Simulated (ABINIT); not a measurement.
# How the atoms of LiBeH₃ vibrate

LiBeH₃ in the cubic space group Pm3̄m. Drawn are two of the zone-centre modes. The arrows give direction and relative size of each atom's displacement. Modes computed with LDA in ABINIT (a plane-wave cutoff of 599 eV and 8 × 8 × 8 k-points), at the computed lattice constants.

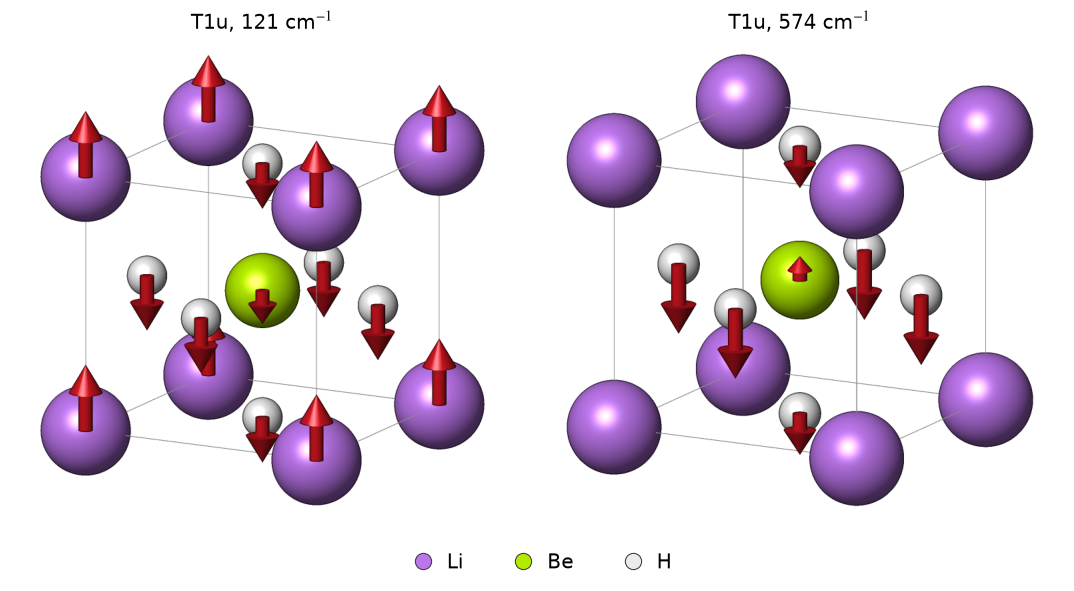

- The T1u mode at 121 cm⁻¹ is threefold, so the motion can also point elsewhere; in it Li has 62 % of the kinetic energy. It absorbs infrared light.
- The T1u mode at 574 cm⁻¹ is threefold, so the motion can also point elsewhere; in it H has 68 % of the kinetic energy. It absorbs infrared light.
- For polar vibrations these are the transverse frequencies; the longitudinal partner, which the crystal's own electric field lifts, lies higher.

Away from the zone centre this structure has imaginary frequencies with LDA, so it isn't stable at this level.

The structure was drawn up for calculations; no measured crystal of this kind stands behind it.

Wall times in the study that this comes from, which may hold more runs than are used here (ABINIT, LDA, LiBeH3, 5 atoms, k-mesh 8×8×8, cutoff 22 Ha), on shared hosts:

| run | hardware | wall time |
| --- | --- | --- |
| single point | 4 MPI ranks of Arm Neoverse N1 | 6.4 s |
| zone-centre linear response | 4 MPI ranks of Arm Neoverse N1 | 2.3 min |
| zone-centre analysis | 1 thread of Arm Neoverse N1 | 0.56 s |

Each time is that of one step. Some steps read the files of earlier runs, which need not all be listed here.
